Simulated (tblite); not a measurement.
# Frequency calculation of C3F5 (charge +1)

System: C3F5, charge +1.
Method: GFN2-xTB harmonic vibrations, gas phase (tblite 0.8.0).

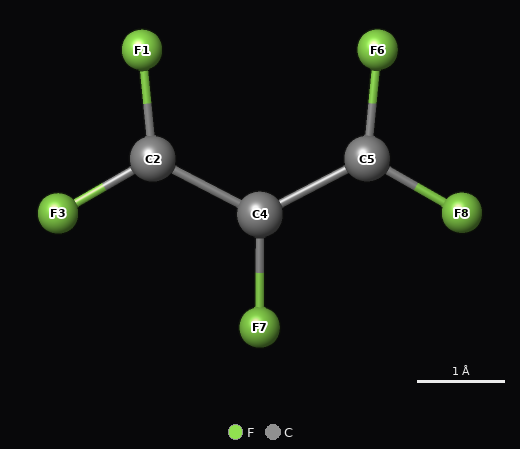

**Figure 1.** The structure (ball-and-stick view, seen on its broad side; atoms are numbered from 1 in the order of the input).

## Results in brief

```tsv
quantity	value
outcome	converged
total energy	−801.8011 eV
zero-point energy	18.3750 kcal/mol
hardware	1 CPU thread, shared host
peak memory	0.86 GiB
```

## The input
```
{"job": {"kind": "ir", "xc": "GFN2-xTB", "basis": "xTB"}, "charge": 1, "multiplicity": 1}
F      0.382126     1.839504     0.103162
C     -0.562831     1.107805    -0.343692
F     -1.481184     1.744149    -0.943716
C     -0.591902    -0.286507    -0.192627
C      0.394062    -1.041857     0.459182
F      1.431883    -0.522051     0.989184
F     -1.620941    -0.932756    -0.702225
F      0.324731    -2.303516     0.567980
```

The first line tells a small driver script what to run in tblite; the rest is the geometry in Å.

Run as:
```bash
OMP_NUM_THREADS=1 python <driver script> task.json out
```

## The program's output
```
mode    cm-1     km/mol
  1     102.9      0.00
  2     117.2      0.03
  3     123.6      3.75
  4     227.8      2.80
  5     335.2     37.77
  6     369.3      4.29
  7     389.3      1.66
  8     539.8      0.29
  9     563.7     18.21
 10     577.3      0.00
 11     612.2     37.99
 12     742.6      1.32
 13    1096.3    132.28
 14    1218.6    182.68
 15    1380.3     14.94
 16    1417.2    425.47
 17    1494.1   1308.06
 18    1546.4      0.04
ZPE 76.882  H(298)-E 98.728  G(298)-E -6.414 kJ/mol  S 352.65 J/(mol K)
```

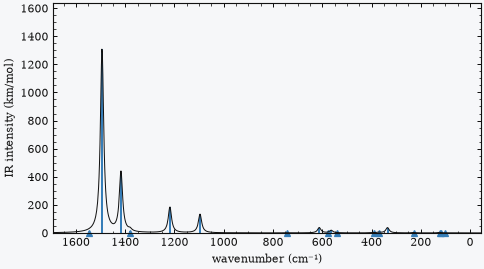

**Figure 2.** Harmonic infrared spectrum, unscaled: sticks (degenerate modes added up, dark ones marked on the axis) with a Lorentzian envelope of 16 cm⁻¹ full width, scaled to the tallest stick. 18 modes from 103 to 1546 cm⁻¹, none imaginary. The strongest line is at 1494 cm⁻¹ (1308 km/mol).

The GFN2-xTB harmonic vibrations run behind this (8 atoms in its input) took 0.2 s of wall time on one thread of Arm Neoverse V1. The machine was shared with other jobs.
